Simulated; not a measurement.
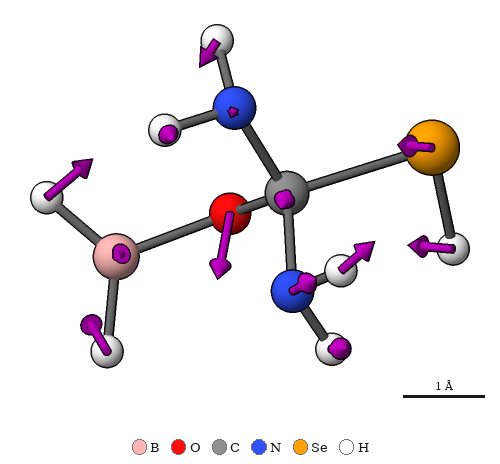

A relaxation of CH7BN2OSe. The starting structure is drawn; purple arrows show the displacements, at their true length. The two geometries are superimposed by the best rigid fit.

A ball-and-stick model, seen at a tilt.

The run was meant to prepare an end point of a later path (inversion) calculation, from a guessed geometry; whether the relaxed structure still is that end point isn't judged here.

Theory: RKS PBE-D4/def2-SVP. Settings: no spin polarisation; force threshold 0.015 eV/Å; at most 40 steps.

> What happened in the run?

An H atom moves most after the best rigid fit: 1.18 Å. By element the largest moves are H 1.18 Å, O 1.06 Å, Se 0.66 Å, N 0.60 Å, C 0.38 Å, B 0.36 Å. Among the contacts that change: B–O 1.541 → 1.351 Å, C–Se 1.945 → 2.070 Å, C–N 1.513 → 1.412 Å, H–N 1.115 → 1.024 Å. Among the angles between lasting bonds that change: B–O–C 112.7° → 124.3°, C–N–H 104.9° → 112.9°, N–C–Se 109.0° → 116.5°. Among other motions, groups turn about B–O by about 90°, C–O by about 90°. After 30 accepted moves (36 points after the start) the energy has fallen by 39.0 kcal/mol. Largest force component: 4.6 eV/Å at the start, 0.0092 eV/Å at the end. The line search rejected the trial steps at points 12, 24, 25, 30, 33, 35 of the run, counted from 0. The forces were under the threshold at step 34 (counted from 0), but the run went on from there.

The PBE-D4/def2-SVP relaxation behind this (13 atoms in its input) took 90 s of wall time on 2 threads of Intel Xeon Platinum 8488C (Sapphire Rapids), with a peak memory of 0.22 GiB. Command: `dft run input.yaml --threads 2 --pin off --max-ram 3072MiB --backend cpu --events-out ev --progress --plain --runs-dir out`. The host was shared with other jobs. The program was a development build.
